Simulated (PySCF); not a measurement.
# C2H11NSSi3: what the fields show

Input

```
{"job": {"kind": "nmr", "xc": "PBE0", "basis": "pcSseg-1"}, "charge": 0, "multiplicity": 1}
C      2.803465    -0.362866    -0.658878
C      1.840574     0.517607    -0.431782
Si     0.446116     0.325206     0.819063
S      0.762868    -1.446845     1.992458
N     -1.081920     0.170735     0.017964
Si    -1.986844    -1.331279     0.059431
Si    -1.594784     1.484238    -1.009516
H      3.562869    -0.214875    -1.411640
H      2.872557    -1.280847    -0.095967
H      1.809493     1.421402    -1.027968
H      0.400149     1.445986     1.762522
H      1.992014    -1.124630     2.369738
H     -1.221439    -2.367939    -0.634147
H     -2.215674    -1.677031     1.459589
H     -3.242923    -1.062141    -0.634158
H     -1.316484     1.150323    -2.407885
H     -3.020209     1.702089    -0.783543
H     -0.818587     2.657185    -0.610268
```

Launched as:

```sh
OMP_NUM_THREADS=1 python probes_run.py task.json out
```

Geometry: GFN2-xTB.

Theory: PySCF 2.14.0, PBE0/pcSseg-1, SCF density, gas phase, non-relativistic.

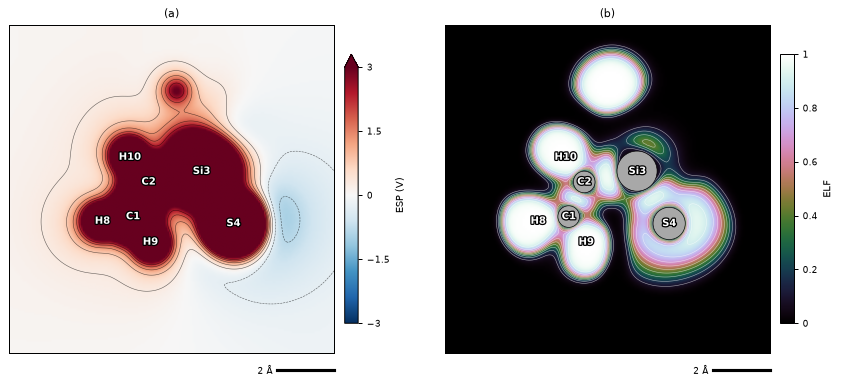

Figure 1. (a) electrostatic potential; (b) electron localisation function on the plane of atoms C2, C1 and H8. Grey discs cover the atomic cores in the ELF map.

### Interpret the plot.

Atoms in the plane: C, Si, S and H.
C–C (1.32 Å): the ELF peaks at about 0.90 between the atoms; a short, multiple covalent bond.
C–Si (1.88 Å): the ELF peaks at about 0.95 between the atoms: localised, covalent bonding.
Si–S (2.15 Å): the ELF peaks at about 0.95 between the atoms: a covalent bond.
C–H (1.08 Å): the ELF climbs to about 1 towards the hydrogen, as it does in any bond to H; a covalent bond by its length.
The ELF also peaks beside S4, away from the bonds: lone-pair regions.
In this plane, outside the dense part of the molecule, the potential is most negative (−1.0 V) near S4.

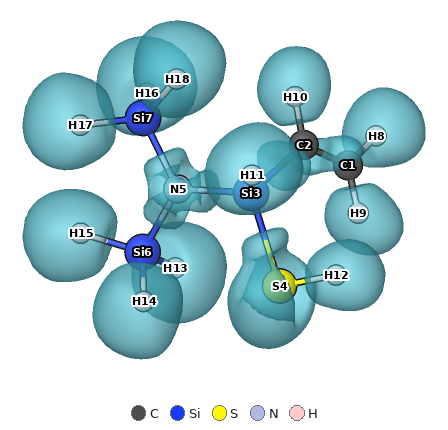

Figure 2. Isosurface of the ELF at 0.8 (cyan), seen across its widest extent. Core shells and regions of very low density are left out.

### Identify the bonds, lone pairs and shells in this picture.

The ELF exceeds this value in one region between bonded C–C atoms (shared pairs), one region between bonded C–Si atoms (shared pairs), eleven regions around hydrogen nuclei, one region on N in which the atom's valence shell and bonds are merged and one region on S in which the atom's valence shell and bonds are merged.


 Si–N (1.73 Å): the ELF peaks at about 0.90 between the atoms: a polar covalent bond.

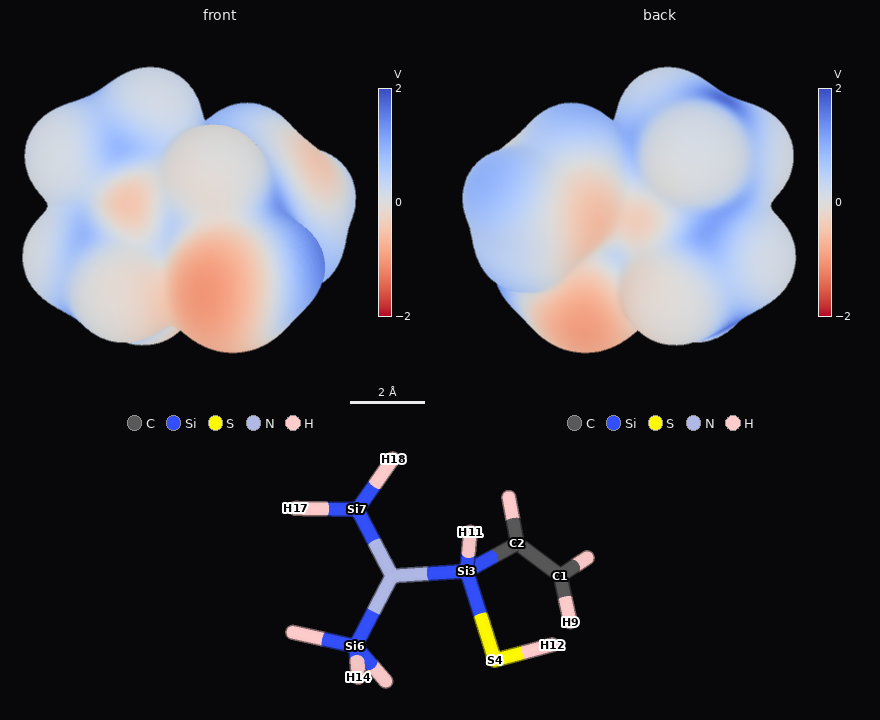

Figure 3. The electrostatic potential painted on the density surface at 0.002 e/bohr³, seen from the front and from behind; red is negative and blue positive. The bare structure is drawn below in the same view.

### Where is the surface potential most negative and most positive?

The most negative region (about −1.0 V) lies over S4, the most positive (about +1.5 V) over Si6, Si7 and H12.

### How polar is the molecule by this calculation?

Its dipole moment is 1.59 D.

Cost: the PBE0/pcSseg-1 NMR shielding run behind this (18 atoms in its input) took 2.2 min of wall time on one thread of Intel Xeon at 2.5 GHz, with a peak memory of 0.89 GiB. The host was shared, so the time is rough.
